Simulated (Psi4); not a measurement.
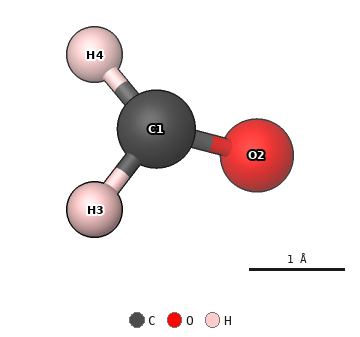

**Figure 1.** The input geometry (ball-and-stick view, seen at a tilt; atoms are numbered from 1 in the order of the input).

CH₂O (charge +1): single-point calculation

System: CH₂O, charge +1, multiplicity 2.
Method: MP2/pcseg-2, UHF (Psi4 1.11).

The geometry is that of the parent species in another charge or spin state. The geometry comes from this level: GFN2-xTB.

Input (job.py)
```python
import psi4

psi4.set_memory('1600 MB')
psi4.set_num_threads(1)
psi4.core.set_output_file('output.dat', False)

geom = psi4.geometry("""
1 2
C      0.053560    -0.032980    -0.216490
O      0.971140     0.673500     0.315200
H     -0.951980     0.417180    -0.270270
H     -0.072720    -1.057700     0.171560
units angstrom
symmetry c1
""")

psi4.set_options({
    'basis': 'pcseg-2',
    'reference': 'uhf',
    'puream': True,
    'scf_type': 'df',
    'num_frozen_docc': 2,
    'maxiter': 150,
})

E, wfn = psi4.energy("mp2", return_wfn=True)
print(f'mp2 energy: {E:.10f} Eh')
```

Machine: 1 thread of Intel Xeon (Sapphire Rapids), 64 GiB of memory available, shared host.

Launch command:
```bash
python job.py
```

Output
```
=> Loading Basis Set <=

    Name: PCSEG-2
    Role: ORBITAL
    Keyword: BASIS

         ---------------------------------------------------------
                                   SCF
                              UHF Reference
                        1 Threads,   1525 MiB Core
         ---------------------------------------------------------

  ==> Geometry <==

    Molecular point group: c1
    Full point group: C1

    Geometry (in Angstrom), charge = 1, multiplicity = 2:

       Center              X                  Y                   Z               Mass
    ------------   -----------------  -----------------  -----------------  -----------------
         C           -0.451039071446    -0.357241906069    -0.294603647772    12.000000000000
         O            0.466540928554     0.349238093931     0.237086352228    15.994914619570
         H           -1.456579071446     0.092918093931    -0.348383647772     1.007825032230
         H           -0.577319071446    -1.381961906069     0.093446352228     1.007825032230

  Running in c1 symmetry.

  Rotational constants: A =      9.07201  B =      1.17884  C =      1.07991 [cm^-1]
  Rotational constants: A = 271971.88712  B =  35340.68078  C =  32374.95480 [MHz]
  Nuclear repulsion =   30.166843978305476

  Charge       = 1
  Multiplicity = 2
  Electrons    = 15
  Nalpha       = 8
  Nbeta        = 7

  ==> Algorithm <==

  SCF Algorithm Type is DF.
  DIIS enabled.
  MOM disabled.
  Fractional occupation disabled.
  Guess Type is SAD.
  Energy threshold   = 1.00e-08
  Density threshold  = 1.00e-08
  Integral threshold = 1.00e-12

  ==> Primary Basis <==

  Basis Set: PCSEG-2
    Blend: PCSEG-2
    Number of shells: 32
    Number of basis functions: 88
    Number of Cartesian functions: 100
    Spherical Harmonics?: true
    Max angular momentum: 3

   => Loading Basis Set <=

    Name: (PCSEG-2 AUX)
    Role: JKFIT
    Keyword: DF_BASIS_SCF

  ==> Integral Setup <==

  DFHelper Memory: AOs need 0.013 GiB; user supplied 1.118 GiB.
  SCF_SUBTYPE=INCORE selected. In-core MEM_DF algorithm will be used.
  Using in-core AOs.

  ==> MemDFJK: Density-Fitted J/K Matrices <==

    J tasked:                   Yes
    K tasked:                   Yes
    wK tasked:                   No
    Memory [MiB]:              1144
    Algorithm:                 Core
    Schwarz Cutoff:           1E-12
    Mask sparsity (%):       0.0000
    Fitting Condition:        1E-10

   => Auxiliary Basis Set <=

  Basis Set: (PCSEG-2 AUX)
    Blend: DEF2-UNIVERSAL-JKFIT
    Number of shells: 62
    Number of basis functions: 188
    Number of Cartesian functions: 222
    Spherical Harmonics?: true
    Max angular momentum: 4

  Minimum eigenvalue in the overlap matrix is 2.1187169336E-03.
  Reciprocal condition number of the overlap matrix is 3.3283046995E-04.
    Using symmetric orthogonalization.

  ==> Pre-Iterations <==

  SCF Guess: Superposition of Atomic Densities via on-the-fly atomic UHF (no occupation information).

   -------------------------
    Irrep   Nso     Nmo
   -------------------------
     A         88      88
   -------------------------
    Total      88      88
   -------------------------

  ==> Iterations <==

                           Total Energy        Delta E     RMS |[F,P]|

   @DF-UHF iter SAD:  -112.99628948954951   -1.12996e+02   0.00000e+00
   @DF-UHF iter   1:  -113.40598646585856   -4.09697e-01   3.76931e-03 DIIS/ADIIS
   @DF-UHF iter   2:  -113.46865311884284   -6.26667e-02   3.21361e-03 DIIS/ADIIS
   @DF-UHF iter   3:  -113.50384873729591   -3.51956e-02   9.88159e-04 DIIS/ADIIS
   @DF-UHF iter   4:  -113.51774730702004   -1.38986e-02   5.93824e-04 DIIS/ADIIS
   @DF-UHF iter   5:  -113.52451880608530   -6.77150e-03   2.92573e-04 DIIS/ADIIS
   @DF-UHF iter   6:  -113.52630005541113   -1.78125e-03   1.23375e-04 DIIS/ADIIS
   @DF-UHF iter   7:  -113.52665414158730   -3.54086e-04   8.70412e-05 DIIS
   @DF-UHF iter   8:  -113.52692261650800   -2.68475e-04   6.65744e-05 DIIS
   @DF-UHF iter   9:  -113.52719817680936   -2.75560e-04   4.80869e-05 DIIS
   @DF-UHF iter  10:  -113.52732826792700   -1.30091e-04   2.15068e-05 DIIS
   @DF-UHF iter  11:  -113.52734835535195   -2.00874e-05   8.13391e-06 DIIS
   @DF-UHF iter  12:  -113.52735089972879   -2.54438e-06   3.27957e-06 DIIS
   @DF-UHF iter  13:  -113.52735108295607   -1.83227e-07   1.88826e-06 DIIS
   @DF-UHF iter  14:  -113.52735115761406   -7.46580e-08   5.10558e-07 DIIS
   @DF-UHF iter  15:  -113.52735116234933   -4.73527e-09   2.05547e-07 DIIS
   @DF-UHF iter  16:  -113.52735116282508   -4.75751e-10   8.28486e-08 DIIS
   @DF-UHF iter  17:  -113.52735116293231   -1.07221e-10   2.39727e-08 DIIS
   @DF-UHF iter  18:  -113.52735116293996   -7.65965e-12   5.20435e-09 DIIS
  Energy and wave function converged.

  ==> Post-Iterations <==

   @Spin Contamination Metric:   9.238413948E-02
   @S^2 Expected:                7.500000000E-01
   @S^2 Observed:                8.423841395E-01
   @S   Expected:                5.000000000E-01
   @S   Observed:                5.000000000E-01

    Orbital Energies [Eh]
    ---------------------

    Alpha Occupied:

       1A    -21.059381     2A    -11.696519     3A     -1.848971
       4A     -1.238878     5A     -1.114417     6A     -1.045219
       7A     -0.984556     8A     -0.879287

    Alpha Virtual:

       9A     -0.248775    10A     -0.101209    11A     -0.048881
      12A     -0.047610    13A      0.049487    14A      0.057300
      15A      0.128504    16A      0.204030    17A      0.206261
      18A      0.223800    19A      0.274497    20A      0.279196
      21A      0.295016    22A      0.549596    23A      0.595939
      24A      0.652337    25A      0.827624    26A      0.877851
      27A      0.937770    28A      0.938258    29A      0.968287
      30A      1.016859    31A      1.128851    32A      1.212497
      33A      1.241167    34A      1.348980    35A      1.401236
      36A      1.552576    37A      1.611817    38A      1.613707
      39A      1.840301    40A      1.884581    41A      1.900091
      42A      2.036541    43A      2.283455    44A      2.392409
      45A      2.411085    46A      2.491579    47A      2.858531
      48A      3.183842    49A      3.228137    50A      3.306413
      51A      3.361645    52A      3.459999    53A      3.481029
      54A      3.797432    55A      3.804867    56A      3.892590
      57A      3.895106    58A      3.942645    59A      3.945677
      60A      3.993692    61A      3.996496    62A      4.073259
      63A      4.122361    64A      4.190316    65A      4.243353
      66A      4.416184    67A      4.435279    68A      4.520467
      69A      4.581531    70A      4.617737    71A      4.638829
      72A      4.819906    73A      5.015128    74A      5.045059
      75A      5.330737    76A      5.430459    77A      5.527016
      78A      5.640661    79A      5.688463    80A      5.804597
      81A      5.931917    82A      5.974630    83A      6.082065
      84A      6.154610    85A      6.179627    86A      6.591872
      87A      6.720061    88A      6.979104

    Beta Occupied:

       1A    -21.003391     2A    -11.707079     3A     -1.700917
       4A     -1.201434     5A     -0.997334     6A     -0.951208
       7A     -0.878721

    Beta Virtual:

       8A     -0.258499     9A     -0.249108    10A     -0.101016
      11A     -0.046865    12A     -0.043423    13A      0.032871
      14A      0.076841    15A      0.132131    16A      0.204524
      17A      0.208083    18A      0.228579    19A      0.294236
      20A      0.316879    21A      0.363473    22A      0.564863
      23A      0.602412    24A      0.651249    25A      0.840290
      26A      0.877304    27A      0.944834    28A      0.948492
      29A      0.973610    30A      1.024075    31A      1.136677
      32A      1.222514    33A      1.244270    34A      1.373540
      35A      1.450421    36A      1.572513    37A      1.631305
      38A      1.637973    39A      1.858838    40A      1.899572
      41A      1.980638    42A      2.053417    43A      2.289237
      44A      2.406338    45A      2.464246    46A      2.611184
      47A      2.888585    48A      3.183355    49A      3.228124
      50A      3.314934    51A      3.366021    52A      3.464412
      53A      3.492505    54A      3.804223    55A      3.804389
      56A      3.905894    57A      3.912991    58A      3.971588
      59A      3.978903    60A      4.010337    61A      4.021692
      62A      4.086838    63A      4.131918    64A      4.196020
      65A      4.260036    66A      4.426232    67A      4.435600
      68A      4.525487    69A      4.599599    70A      4.625637
      71A      4.654028    72A      4.830563    73A      5.031523
      74A      5.052670    75A      5.341546    76A      5.437529
      77A      5.533561    78A      5.647463    79A      5.694928
      80A      5.825680    81A      5.947871    82A      5.990933
      83A      6.118172    84A      6.258698    85A      6.270026
      86A      6.627351    87A      6.791347    88A      7.012006

    Final Occupation by Irrep:
              A
    DOCC [     7 ]
    SOCC [     1 ]
    NA   [     8 ]
    NB   [     7 ]

  @DF-UHF Final Energy:  -113.52735116293996

   => Energetics <=

    Nuclear Repulsion Energy =             30.1668439783054758
    One-Electron Energy =                -209.0810781580045727
    Two-Electron Energy =                  65.3868830167591284
    Total Energy =                       -113.5273511629399650

  UHF NO Occupations:
  HONO-2 :    6  A 1.9966833
  HONO-1 :    7  A 1.9600656
  HONO-0 :    8  A 1.0000000
  LUNO+0 :    9  A 0.0399344
  LUNO+1 :   10  A 0.0033167
  LUNO+2 :   11  A 0.0023885
  LUNO+3 :   12  A 0.0007072

Computation Completed

Properties will be evaluated at   0.000000,   0.000000,   0.000000 [a0]

Properties computed using the SCF density matrix

 Multipole Moments:

 ------------------------------------------------------------------------------------
     Multipole            Electronic (a.u.)      Nuclear  (a.u.)        Total (a.u.)
 ------------------------------------------------------------------------------------

 L = 1.  Multiply by 2.5417464519 to convert [e a0] to [Debye]
 Dipole X            :          0.8377139           -1.9044757           -1.0667618
 Dipole Y            :          0.4609665           -1.2067611           -0.7457946
 Dipole Z            :         -0.1282280           -0.2378567           -0.3660847
 Magnitude           :                                                    1.3521126

 ------------------------------------------------------------------------------------

	total time  =          2 seconds =       0.03 minutes

  //>>>>>>>>>>>>>>>>>>>>>>>>>>>>>>>>>>>//
  //               DFMP2               //
  //<<<<<<<<<<<<<<<<<<<<<<<<<<<<<<<<<<<//

   => Loading Basis Set <=

    Name: (PCSEG-2 AUX)
    Role: RIFIT
    Keyword: DF_BASIS_MP2

	 --------------------------------------------------------
	                          DF-MP2
	      2nd-Order Density-Fitted Moller-Plesset Theory
	              UMP2 Wavefunction,   1 Threads

	 --------------------------------------------------------

	 --------------------------------------------------------
	                 NBF =    88, NAUX =   212
	 --------------------------------------------------------
	   CLASS    FOCC     OCC    AOCC    AVIR     VIR    FVIR
	   ALPHA       2       8       6      80      80       0
	    BETA       2       7       5      81      81       0
	 --------------------------------------------------------

	-----------------------------------------------------------
	 ==================> DF-MP2 Energies <====================
	-----------------------------------------------------------
	 Reference Energy          =    -113.5273511629399650 [Eh]
	 Singles Energy            =      -0.0000000000000000 [Eh]
	 Same-Spin Energy          =      -0.0760548596190549 [Eh]
	 Opposite-Spin Energy      =      -0.2482126537984696 [Eh]
	 Correlation Energy        =      -0.3242675134175246 [Eh]
	 Total Energy              =    -113.8516186763574893 [Eh]
	-----------------------------------------------------------
	 ================> DF-SCS-MP2 Energies <==================
	-----------------------------------------------------------
	 SCS Same-Spin Scale       =       0.3333333333333333 [-]
	 SCS Opposite-Spin Scale   =       1.2000000000000000 [-]
	 SCS Same-Spin Energy      =      -0.0253516198730183 [Eh]
	 SCS Opposite-Spin Energy  =      -0.2978551845581636 [Eh]
	 SCS Correlation Energy    =      -0.3232068044311819 [Eh]
	 SCS Total Energy          =    -113.8505579673711452 [Eh]
	-----------------------------------------------------------

	total time  =          0 seconds =       0.00 minutes
```

Standard output
```
mp2 energy: -113.8516186764 Eh
```

Summary

- outcome: converged
- total energy: −113.851619 hartree
- SCF energy: −113.527351 hartree
- MP2 energy: −113.851619 hartree
- correlation energy: −0.324268 hartree
- basis functions: 88
- ⟨S²⟩: 0.842
- wall time: 3.6 s
- peak memory: 0.21 GiB

Notes

⟨S²⟩ is 0.84 against 0.75 for a pure state: the solution is spin-contaminated.
